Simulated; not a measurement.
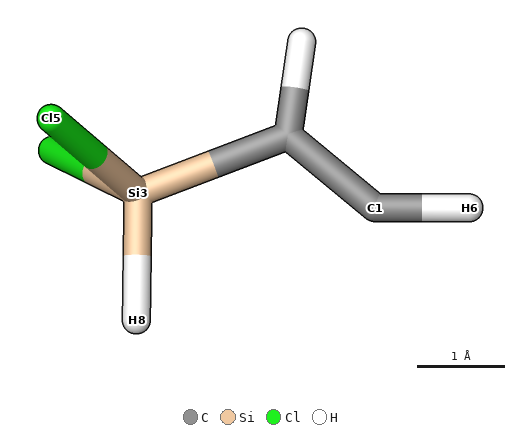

**Figure 1.** The input geometry (stick view, seen on its broad side; atoms are numbered from 1 in the order of the input).

## Run report: C$_{2}$H$_{3}$Cl$_{2}$Si, geometry relaxation

System: C$_{2}$H$_{3}$Cl$_{2}$Si, multiplicity 2.
Method: HF/3-21G, UHF.

The geometry comes from this level: PBE0-D4/def2-TZVP. Figures and captions count atoms from 1; the log counts them from 0 in places.

## Input file
```yaml
crystal:
  periodic: [false, false, false]
  atoms:
    - {symbol: C, position_ang: [-0.467200, 1.549800, 0.659300]}
    - {symbol: C, position_ang: [-0.193600, 0.279100, 0.737900]}
    - {symbol: Si, position_ang: [0.301600, -0.635800, -0.791100]}
    - {symbol: Cl, position_ang: [-1.013100, -2.166600, -1.130900]}
    - {symbol: Cl, position_ang: [2.164100, -1.443500, -0.534600]}
    - {symbol: H, position_ang: [-0.772500, 2.376400, 1.285600]}
    - {symbol: H, position_ang: [-0.249600, -0.262100, 1.689000]}
    - {symbol: H, position_ang: [0.322500, 0.245600, -1.971100]}
basis:
  gaussian: {orbitals: 3-21G.json}
output: {orbitals: {seedname: orbitals}}
relax: {f_tol: 0.002}
hamiltonian: {xc: hf}
magnetization: {spin_polarized: true, initial_magnetization: 1}
```

Hardware: 1 thread of Arm Neoverse V1, 24 GiB of memory available, shared host.

Command:
```bash
dft run input.yaml --threads 1 --pin off --max-ram 3480MiB --events-out events.jsonl --progress --plain --runs-dir runs
```

## Log
```
The last accepted step is kept in runs//last_step.txt (removed where the run ends without a failure and the disk answers)
Functional definition: HF
  name "HF"
  exchange = exact_x
  correlation = 0
819 factors; integrals over basis functions are off by at most 5.6e-4 eV
mean field evaluation 1: about -34802.2690 eV, gradient 1.6e1 eV
mean field evaluation 2: about -34802.4805 eV, gradient 1.6e1 eV
mean field evaluation 4: about -34804.5762 eV, gradient 2.0e0 eV
mean field evaluation 8: about -34804.7261 eV, gradient 5.9e-1 eV
mean field evaluation 16: about -34804.7812 eV, gradient 1.7e-5 eV
mean field -34804.78123187 eV, -1279.0521187431 hartree, gradient 1.7e-5 eV, S^2 0.953860; 0 other end points of the search recorded, 0 dependent functions left out
the calculation of the forces begins
reference -34804.78123187 eV, -1279.0521187431 hartree; 32, 31 occupied and 31, 32 virtual orbitals, 819 factors
relax step   1: F+E_penalty+E_count = -34804.78123187 eV  Δ(F+E_penalty+E_count) = +0.000e0 eV  max|allowed force component| = 2.323e0 eV/Å  Δτ_max = 0.0000 Å  (64 SCF iters, accepted)
these checks for a lower state are left out or cut short: starts, cluster_reference, orbital_swaps, neighbouring_geometries, increment
819 factors; integrals over basis functions are off by at most 5.8e-4 eV
mean field -34805.06098610 eV, -1279.0623995216 hartree, gradient 2.5e-5 eV, S^2 0.986069; 0 other end points of the search recorded, 0 dependent functions left out
the calculation of the forces begins
reference -34805.06098610 eV, -1279.0623995216 hartree; 32, 31 occupied and 31, 32 virtual orbitals, 819 factors
relax step   2: F+E_penalty+E_count = -34805.06098610 eV  Δ(F+E_penalty+E_count) = -2.798e-1 eV  max|allowed force component| = 5.480e-1 eV/Å  Δτ_max = 0.1355 Å  (63 SCF iters, accepted)
these checks for a lower state are left out or cut short: starts, cluster_reference, orbital_swaps, neighbouring_geometries, increment
819 factors; integrals over basis functions are off by at most 5.8e-4 eV
mean field evaluation 32: about -34805.0774 eV, gradient 2.7e-4 eV
mean field -34805.07744000 eV, -1279.0630041912 hartree, gradient 2.6e-5 eV, S^2 0.994868; 0 other end points of the search recorded, 0 dependent functions left out
the calculation of the forces begins
reference -34805.07744000 eV, -1279.0630041912 hartree; 32, 31 occupied and 31, 32 virtual orbitals, 819 factors
relax step   3: F+E_penalty+E_count = -34805.07744000 eV  Δ(F+E_penalty+E_count) = -1.645e-2 eV  max|allowed force component| = 1.928e-1 eV/Å  Δτ_max = 0.0414 Å  (51 SCF iters, accepted)
these checks for a lower state are left out or cut short: starts, cluster_reference, orbital_swaps, neighbouring_geometries, increment
819 factors; integrals over basis functions are off by at most 5.8e-4 eV
mean field -34805.07968154 eV, -1279.0630865662 hartree, gradient 2.7e-5 eV, S^2 1.000089; 0 other end points of the search recorded, 0 dependent functions left out
the calculation of the forces begins
reference -34805.07968154 eV, -1279.0630865662 hartree; 32, 31 occupied and 31, 32 virtual orbitals, 819 factors
relax step   4: F+E_penalty+E_count = -34805.07968154 eV  Δ(F+E_penalty+E_count) = -2.242e-3 eV  max|allowed force component| = 8.821e-2 eV/Å  Δτ_max = 0.0107 Å  (51 SCF iters, accepted)
these checks for a lower state are left out or cut short: starts, cluster_reference, orbital_swaps, neighbouring_geometries, increment
819 factors; integrals over basis functions are off by at most 5.8e-4 eV
mean field -34805.08087930 eV, -1279.0631305831 hartree, gradient 2.7e-5 eV, S^2 1.002843; 0 other end points of the search recorded, 0 dependent functions left out
the calculation of the forces begins
reference -34805.08087930 eV, -1279.0631305831 hartree; 32, 31 occupied and 31, 32 virtual orbitals, 819 factors
relax step   5: F+E_penalty+E_count = -34805.08087930 eV  Δ(F+E_penalty+E_count) = -1.198e-3 eV  max|allowed force component| = 3.623e-2 eV/Å  Δτ_max = 0.0191 Å  (54 SCF iters, accepted)
these checks for a lower state are left out or cut short: starts, cluster_reference, orbital_swaps, neighbouring_geometries, increment
819 factors; integrals over basis functions are off by at most 5.8e-4 eV
mean field -34805.08072245 eV, -1279.0631248189 hartree, gradient 2.6e-5 eV, S^2 1.000088; 0 other end points of the search recorded, 0 dependent functions left out
the calculation of the forces begins
reference -34805.08072245 eV, -1279.0631248189 hartree; 32, 31 occupied and 31, 32 virtual orbitals, 819 factors
relax step   6: F+E_penalty+E_count = -34805.08072245 eV  Δ(F+E_penalty+E_count) = +1.569e-4 eV  max|allowed force component| = 9.133e-2 eV/Å  Δτ_max = 0.0132 Å  (51 SCF iters, rejected (line search))
these checks for a lower state are left out or cut short: starts, cluster_reference, orbital_swaps, neighbouring_geometries, increment
819 factors; integrals over basis functions are off by at most 5.8e-4 eV
mean field evaluation 64: about -34805.0783 eV, gradient 6.2e-1 eV
mean field -34805.08103070 eV, -1279.0631361471 hartree, gradient 2.6e-5 eV, S^2 1.002504; 0 other end points of the search recorded, 0 dependent functions left out
the calculation of the forces begins
reference -34805.08103070 eV, -1279.0631361471 hartree; 32, 31 occupied and 31, 32 virtual orbitals, 819 factors
relax step   7: F+E_penalty+E_count = -34805.08103070 eV  Δ(F+E_penalty+E_count) = -1.514e-4 eV  max|allowed force component| = 8.109e-3 eV/Å  Δτ_max = 0.0066 Å  (48 SCF iters, accepted)
these checks for a lower state are left out or cut short: starts, cluster_reference, orbital_swaps, neighbouring_geometries, increment
819 factors; integrals over basis functions are off by at most 5.8e-4 eV
mean field -34805.08104245 eV, -1279.0631365789 hartree, gradient 2.6e-5 eV, S^2 1.002440; 0 other end points of the search recorded, 0 dependent functions left out
the calculation of the forces begins
reference -34805.08104245 eV, -1279.0631365789 hartree; 32, 31 occupied and 31, 32 virtual orbitals, 819 factors
relax step   8: F+E_penalty+E_count = -34805.08104245 eV  Δ(F+E_penalty+E_count) = -1.175e-5 eV  max|allowed force component| = 4.635e-3 eV/Å  Δτ_max = 0.0029 Å  (50 SCF iters, accepted)
these checks for a lower state are left out or cut short: starts, cluster_reference, orbital_swaps, neighbouring_geometries, increment
819 factors; integrals over basis functions are off by at most 5.8e-4 eV
mean field -34805.08104483 eV, -1279.0631366663 hartree, gradient 2.6e-5 eV, S^2 1.002392; 0 other end points of the search recorded, 0 dependent functions left out
the calculation of the forces begins
reference -34805.08104483 eV, -1279.0631366663 hartree; 32, 31 occupied and 31, 32 virtual orbitals, 819 factors
relax step   9: F+E_penalty+E_count = -34805.08104483 eV  Δ(F+E_penalty+E_count) = -2.377e-6 eV  max|allowed force component| = 6.509e-4 eV/Å  Δτ_max = 0.0009 Å  (68 SCF iters, accepted)
819 factors; integrals over basis functions are off by at most 5.8e-4 eV
mean field evaluation 96: about -34805.0810 eV, gradient 2.5e-5 eV
```

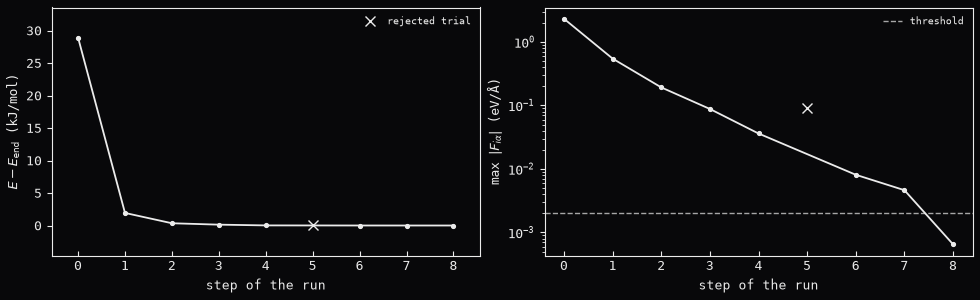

**Figure 2.** Progress of the relaxation, step by step (the first geometry is step 0 here and step 1 in the log).

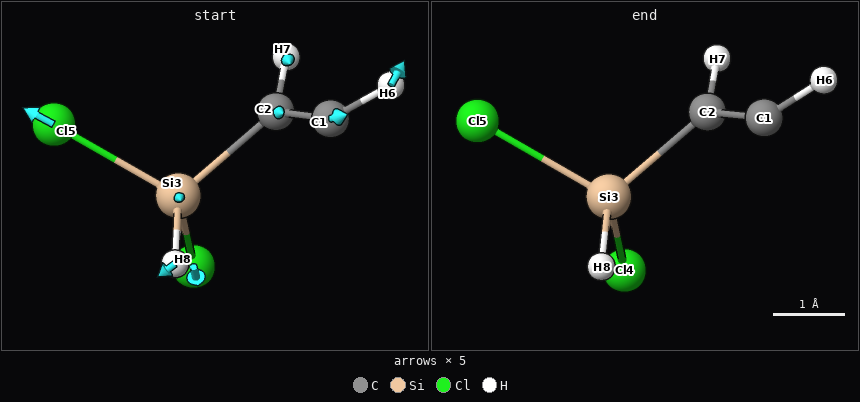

**Figure 3.** Before (left) and after (right) the relaxation, at one scale (ball-and-stick view, seen at a tilt). The teal arrows give the displacements, magnified 5 times. The energy falls by 28.9 kJ/mol in 8 geometry steps. Largest force component: 2.3 eV/Å at the start, 0.00065 eV/Å at the end. The line search rejected the trial step at point 5 (counted from 0) and went back. The largest moves after the best rigid fit, 0.11 Å, are those of Cl4 and Cl5. By element the largest moves are Cl 0.11 Å, H 0.09 Å, C 0.07 Å, Si 0.03 Å. Distances before and after: Si3–Cl4 2.046 → 2.166 Å, C1–C2 1.302 → 1.328 Å, C2–Si3 1.849 → 1.867 Å, C2–H7 1.096 → 1.081 Å. Among the angles that change: C2–C1–H6 140.4° → 135.9°, C2–Si3–H8 111.7° → 114.5°. (Atoms are counted from 1 in the order of the input.)

```
mean field -34805.08104483 eV, -1279.0631366662 hartree, gradient 2.6e-5 eV, S^2 1.002392; 1 other end points of the search recorded, 0 dependent functions left out
the calculation of the forces begins
reference -34805.08104483 eV, -1279.0631366662 hartree; 32, 31 occupied and 31, 32 virtual orbitals, 819 factors
Total energy: -34805.08104483 eV, -1279.0631366662 hartree
Atom 0 at    -0.485664     1.613973     0.678459 Å, force    -0.000062     0.000552     0.000167 eV/Å
Atom 1 at    -0.201300     0.318286     0.732323 Å, force     0.000039    -0.000086    -0.000474 eV/Å
Atom 2 at     0.299134    -0.610670    -0.808295 Å, force     0.000174    -0.000525    -0.000329 eV/Å
Atom 3 at    -1.083202    -2.242119    -1.153385 Å, force    -0.000022     0.000076     0.000026 eV/Å
Atom 4 at     2.262179    -1.481289    -0.525398 Å, force     0.000060    -0.000005    -0.000000 eV/Å
Atom 5 at    -0.787371     2.363812     1.377896 Å, force    -0.000086     0.000016     0.000014 eV/Å
Atom 6 at    -0.252999    -0.224810     1.665099 Å, force    -0.000064    -0.000161     0.000651 eV/Å
Atom 7 at     0.341422     0.205718    -2.022600 Å, force    -0.000038     0.000133    -0.000055 eV/Å
Dipole moment:    -0.252160     0.858893     0.302761 e Å
```

## Trajectory as extended XYZ (Å, eV, eV/Å), 9 frames, from step=1 to step=9
```
8
Properties=species:S:1:pos:R:3:forces:R:3 step=1 energy=-34804.78123
C    -0.4672    1.5498    0.6593   -0.4291   1.8303   0.0737
C    -0.1936    0.2791    0.7379    0.0841  -1.1311   0.9175
Si    0.3016   -0.6358   -0.7911   -0.4694   2.3229  -0.3204
Cl   -1.0131   -2.1666   -1.1309   -1.5587  -1.7400  -0.4443
Cl    2.1641   -1.4435   -0.5346    2.1921  -0.8871   0.2596
H    -0.7725    2.3764    1.2856    0.1449  -0.5043  -0.1625
H    -0.2496   -0.2621    1.6890    0.0295   0.2175  -0.4188
H     0.3225    0.2456   -1.9711    0.0068  -0.1083   0.0953
8
Properties=species:S:1:pos:R:3:forces:R:3 step=2 energy=-34805.06099
C    -0.4795    1.5911    0.6748   -0.0868   0.5338  -0.1837
C    -0.2001    0.3041    0.7425    0.0416  -0.5480   0.4422
Si    0.3008   -0.6341   -0.7890    0.0063   0.1509  -0.2153
Cl   -1.1164   -2.2402   -1.1785    0.2231   0.0887   0.0724
Cl    2.2981   -1.4632   -0.5376   -0.2499  -0.0187  -0.0164
H    -0.7822    2.3885    1.3221    0.0339  -0.1781   0.0350
H    -0.2540   -0.2369    1.6821   -0.0026   0.1056  -0.1137
H     0.3255    0.2336   -1.9723    0.0345  -0.1341  -0.0206
8
Properties=species:S:1:pos:R:3:forces:R:3 step=3 energy=-34805.07744
C    -0.4840    1.6028    0.6843   -0.0183   0.1928  -0.1351
C    -0.2025    0.3103    0.7482    0.0096  -0.1290   0.1018
Si    0.2969   -0.6082   -0.7997    0.0381  -0.1073  -0.0706
Cl   -1.0783   -2.2478   -1.1677    0.0300   0.0662   0.0281
Cl    2.2655   -1.4869   -0.5402   -0.0627   0.0450   0.0106
H    -0.7859    2.3856    1.3453    0.0011  -0.0671   0.0752
H    -0.2554   -0.2315    1.6833    0.0077   0.0139  -0.0567
H     0.3359    0.2187   -2.0095   -0.0055  -0.0145   0.0466
8
Properties=species:S:1:pos:R:3:forces:R:3 step=4 energy=-34805.07968
C    -0.4842    1.6060    0.6812    0.0059   0.0457  -0.0882
C    -0.2019    0.3110    0.7432   -0.0033   0.0028   0.0221
Si    0.2979   -0.6096   -0.8032    0.0114  -0.0435  -0.0109
Cl   -1.0789   -2.2445   -1.1615   -0.0002   0.0186   0.0066
Cl    2.2626   -1.4842   -0.5343   -0.0102   0.0166   0.0050
H    -0.7860    2.3790    1.3537   -0.0030  -0.0372   0.0605
H    -0.2539   -0.2315    1.6762   -0.0001   0.0006  -0.0025
H     0.3366    0.2168   -2.0112   -0.0005  -0.0036   0.0074
8
Properties=species:S:1:pos:R:3:forces:R:3 step=5 energy=-34805.08088
C    -0.4844    1.6113    0.6777    0.0052  -0.0133  -0.0042
C    -0.2006    0.3153    0.7365   -0.0098   0.0302  -0.0362
Si    0.2989   -0.6115   -0.8064   -0.0030   0.0165   0.0179
Cl   -1.0819   -2.2414   -1.1561   -0.0141  -0.0153  -0.0015
Cl    2.2617   -1.4806   -0.5286    0.0202  -0.0097   0.0033
H    -0.7869    2.3680    1.3693    0.0013  -0.0112   0.0109
H    -0.2539   -0.2274    1.6686   -0.0001  -0.0039   0.0224
H     0.3394    0.2092   -2.0170    0.0004   0.0067  -0.0126
8
Properties=species:S:1:pos:R:3:forces:R:3 step=6 energy=-34805.08072 accepted=F
C    -0.4885    1.6140    0.6788   -0.0159   0.0595  -0.0337
C    -0.2035    0.3196    0.7284    0.0447  -0.0502   0.0913
Si    0.3010   -0.6108   -0.8079   -0.0194  -0.0077  -0.0474
Cl   -1.0832   -2.2411   -1.1532    0.0027  -0.0013  -0.0001
Cl    2.2623   -1.4857   -0.5241   -0.0110   0.0134   0.0019
H    -0.7885    2.3618    1.3809   -0.0035   0.0020   0.0041
H    -0.2484   -0.2213    1.6635   -0.0109  -0.0063  -0.0186
H     0.3410    0.2063   -2.0223    0.0133  -0.0093   0.0025
8
Properties=species:S:1:pos:R:3:forces:R:3 step=7 energy=-34805.08103
C    -0.4854    1.6132    0.6782    0.0008  -0.0029  -0.0002
C    -0.2010    0.3175    0.7336   -0.0017   0.0034  -0.0081
Si    0.2991   -0.6110   -0.8077   -0.0012   0.0065   0.0039
Cl   -1.0830   -2.2418   -1.1542   -0.0035  -0.0038  -0.0003
Cl    2.2621   -1.4814   -0.5263    0.0051  -0.0026   0.0009
H    -0.7875    2.3651    1.3752    0.0007  -0.0036   0.0029
H    -0.2529   -0.2257    1.6662   -0.0005   0.0026   0.0035
H     0.3409    0.2069   -2.0209    0.0002   0.0004  -0.0025
8
Properties=species:S:1:pos:R:3:forces:R:3 step=8 energy=-34805.08104
C    -0.4860    1.6138    0.6783    0.0046   0.0006   0.0006
C    -0.2015    0.3181    0.7324   -0.0018   0.0007   0.0001
Si    0.2992   -0.6108   -0.8082   -0.0015   0.0000   0.0000
Cl   -1.0830   -2.2424   -1.1536    0.0001  -0.0002   0.0000
Cl    2.2623   -1.4812   -0.5256   -0.0002   0.0003   0.0003
H    -0.7866    2.3641    1.3778   -0.0028  -0.0010  -0.0004
H    -0.2534   -0.2248    1.6653    0.0013  -0.0002   0.0000
H     0.3412    0.2059   -2.0223    0.0004  -0.0001  -0.0004
8
Properties=species:S:1:pos:R:3:forces:R:3 step=9 energy=-34805.08104
C    -0.4857    1.6140    0.6785   -0.0001   0.0006   0.0002
C    -0.2013    0.3183    0.7323    0.0000  -0.0001  -0.0005
Si    0.2991   -0.6107   -0.8083    0.0002  -0.0005  -0.0003
Cl   -1.0832   -2.2421   -1.1534    0.0000   0.0001   0.0000
Cl    2.2622   -1.4813   -0.5254    0.0001   0.0000   0.0000
H    -0.7874    2.3638    1.3779   -0.0001   0.0000   0.0000
H    -0.2530   -0.2248    1.6651   -0.0001  -0.0002   0.0007
H     0.3414    0.2057   -2.0226    0.0000   0.0001  -0.0001
```

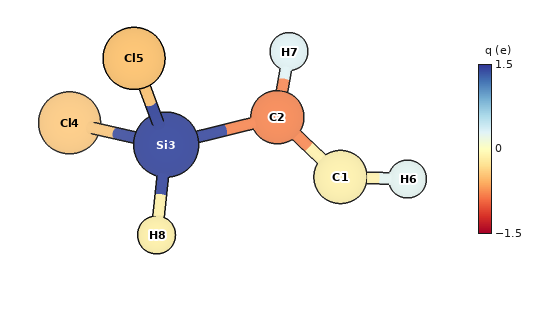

**Figure 4.** Mulliken charges, as the colour of each atom (ball-and-stick view, seen at a tilt; atoms are numbered from 1 in the order of the input; Mulliken charges depend strongly on the basis). By element: C −0.79 to −0.13, Si +1.41, Cl −0.45 and H −0.14 to +0.29 e.

## Results in brief

- outcome: converged
- total energy: −1279.063137 hartree
- basis functions: 63
- largest force: 0.001 eV/Å
- ⟨S²⟩: 1.002
- SCF solution under orbital rotations: stable
- HOMO (either spin): −11.61 eV
- LUMO (either spin): 1.85 eV
- dipole moment: 4.54 D
- wall time: 19 s
- peak memory: 0.18 GiB

## Notes

⟨S²⟩ is 1.00 against 0.75 for a pure state: the solution is spin-contaminated.
